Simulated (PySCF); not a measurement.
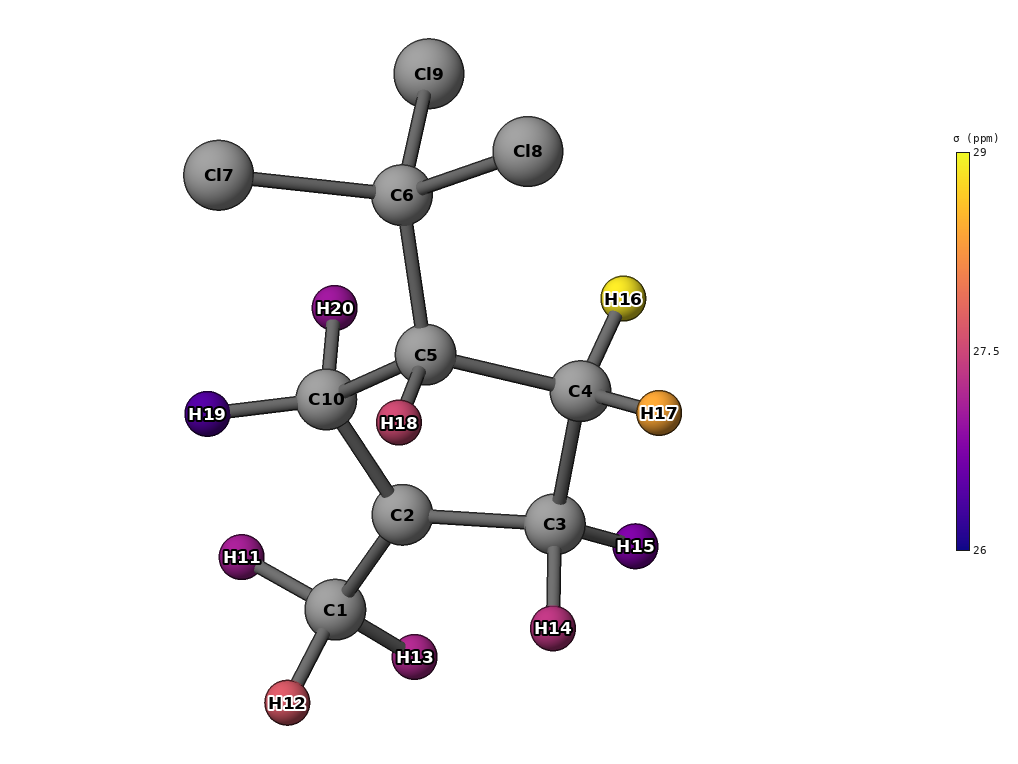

Atoms are coloured by their isotropic NMR shieldings (H only, the others grey). The species has charge +1 and is a spin singlet. Computed geometry: PBE0-D3(BJ)/def2-SVP optimisation. No frequency run is at hand to confirm it as a minimum. Method: GIAO PBE0/pcSseg-1 NMR shielding, non-relativistic, IEF-PCM tetrahydrofuran (PySCF 2.14.0).

Which H atom is the most shielded (lowest chemical shift)?

Answer. H16 (28.86 ppm).

Which H atom is the least shielded (highest chemical shift)?

Answer. H19 (26.43 ppm).

How wide is the range of H shifts?

Answer. 2.42 ppm.

List the isotropic NMR shieldings of the H atoms.

| atom | σ (ppm) |
| --- | --- |
| H11 | 27.10 |
| H12 | 27.71 |
| H13 | 27.20 |
| H14 | 27.36 |
| H15 | 26.77 |
| H16 | 28.86 |
| H17 | 28.40 |
| H18 | 27.55 |
| H19 | 26.43 |
| H20 | 27.03 |

Time and hardware: the PBE0/pcSseg-1 NMR shielding run behind this (20 atoms in its input) took 55 s of wall time on one thread of Arm Neoverse V1, with a peak memory of 1.3 GiB. The host was shared with other jobs, which can slow a run.
